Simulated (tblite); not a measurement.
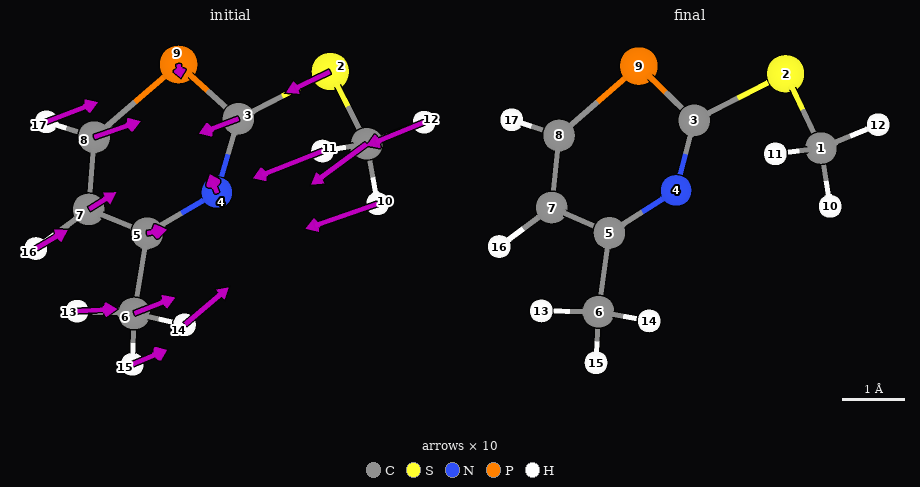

The structure of C₆H₈NPS before (left) and after (right) a relaxation, at one scale. The purple arrows give the displacements, 10 times their true length.

The picture is a ball-and-stick view, seen from a free direction.

Computed with GFN2-xTB geometry optimisation, gas phase (tblite 0.8.0). 

> What changed between the two?

Over 37 geometry steps the energy falls by 9.44 kcal/mol. The largest moves after the best rigid fit, 0.14 Å, are those of H10 and H11. Largest moves by element: H 0.14 Å, C 0.12 Å, S 0.09 Å, N 0.04 Å, P 0.03 Å. Some distances before and after: C8–P9 1.826 → 1.733 Å, C3–P9 1.838 → 1.766 Å, C3–N4 1.372 → 1.310 Å, N4–C5 1.362 → 1.324 Å. Among the angles between lasting bonds that change: N4–C5–C7 127.5° → 123.7°, N4–C3–P9 124.6° → 128.4°, S2–C1–H12 109.3° → 106.5°.
